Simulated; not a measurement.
# C2H6BN···HF: what the fields show

```json
{"atom": "B", "x (Å)": "-0.2090", "y (Å)": "-0.6271", "z (Å)": "-0.9255"}
{"atom": "F", "x (Å)": "1.1176", "y (Å)": "-1.4219", "z (Å)": "-1.7573"}
{"atom": "N", "x (Å)": "0.0859", "y (Å)": "-0.2955", "z (Å)": "0.3850"}
{"atom": "C", "x (Å)": "-0.7150", "y (Å)": "0.0260", "z (Å)": "1.5311"}
{"atom": "C", "x (Å)": "0.6653", "y (Å)": "0.6994", "z (Å)": "-0.5269"}
{"atom": "H", "x (Å)": "1.1416", "y (Å)": "-0.3348", "z (Å)": "-1.5879"}
{"atom": "H", "x (Å)": "-1.1584", "y (Å)": "-0.8497", "z (Å)": "-1.5977"}
{"atom": "H", "x (Å)": "-1.2218", "y (Å)": "-0.8772", "z (Å)": "1.8761"}
{"atom": "H", "x (Å)": "-1.4771", "y (Å)": "0.7861", "z (Å)": "1.3122"}
{"atom": "H", "x (Å)": "-0.0886", "y (Å)": "0.3956", "z (Å)": "2.3467"}
{"atom": "H", "x (Å)": "0.1222", "y (Å)": "1.6365", "z (Å)": "-0.6721"}
{"atom": "H", "x (Å)": "1.7372", "y (Å)": "0.8626", "z (Å)": "-0.3838"}
```

A transition-state structure; geometry: PBE0-D4/def2-TZVP.

Level of theory: RKS PBE0-D4/def2-TZVPP.

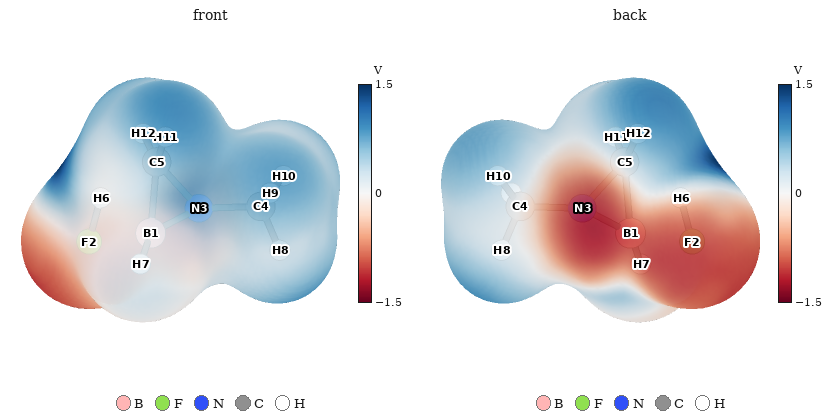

Figure 1. The electrostatic potential painted on the density surface at 0.002 e/bohr³, seen from the front and from behind; the colour scale runs from red (negative) to blue (positive).

Describe the electrostatic potential map.

Answer. The most negative region (about −1.2 V) lies over N3, the most positive (about +1.4 V) over H6. N3 is a likely acceptor of a hydrogen bond.

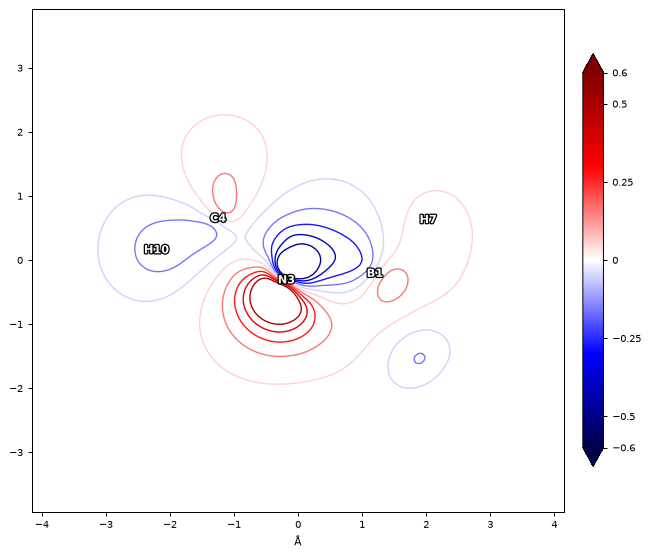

Figure 2. The HOMO on the plane of atoms B1, N3 and C4 (values in Å⁻³ᐟ²; the overall sign is arbitrary).

What is the character of this orbital?

Answer. By Hirshfeld shares it lies mainly on N3 (about 50 %), C5 (about 10 %), B1 (about 10 %) and C4 (about 10 %). Its energy is −7.06 eV.

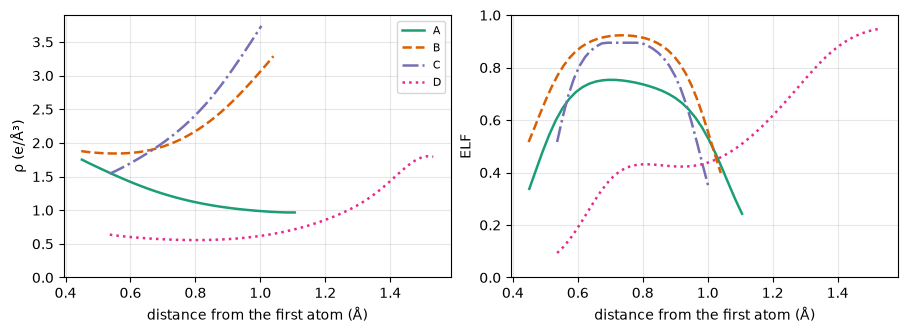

Figure 3. Total electron density and electron localisation function along straight lines between neighbouring atoms. The curves leave out the atomic cores.

Which curve belongs to which contact (B–H, B–N, C–B and C–N)? The first atom named is at distance zero.

Answer. Curve A: C–B (1.64 Å): ρ is about 1.1 e/Å³ halfway; the ELF peaks at about 0.75 between the atoms, as expected for localised, covalent bonding. Curve B: C–N (1.43 Å): ρ at the midpoint is about 2 e/Å³; the ELF peaks at about 0.90 between the atoms (localised, covalent bonding). Curve C: B–N (1.38 Å): ρ at the midpoint is about 2 e/Å³; the ELF peaks at about 0.90 between the atoms, as expected for a polar covalent bond. Curve D: B1···H6 (1.53 Å): the density falls to about 0.56 e/Å³ on the way; the ELF climbs to about 0.85 towards the hydrogen, as it does in any bond to H.

A run of the PBE0-D4/def2-TZVPP calculation behind this (12 atoms in its input) took 2.2 s on 4 threads of Arm Neoverse V2. Command: `dft run in.yaml --threads 4 --pin off --events-out ev --progress --plain --max-ram 9574MiB`. The host was shared with other jobs. The program was a development build.
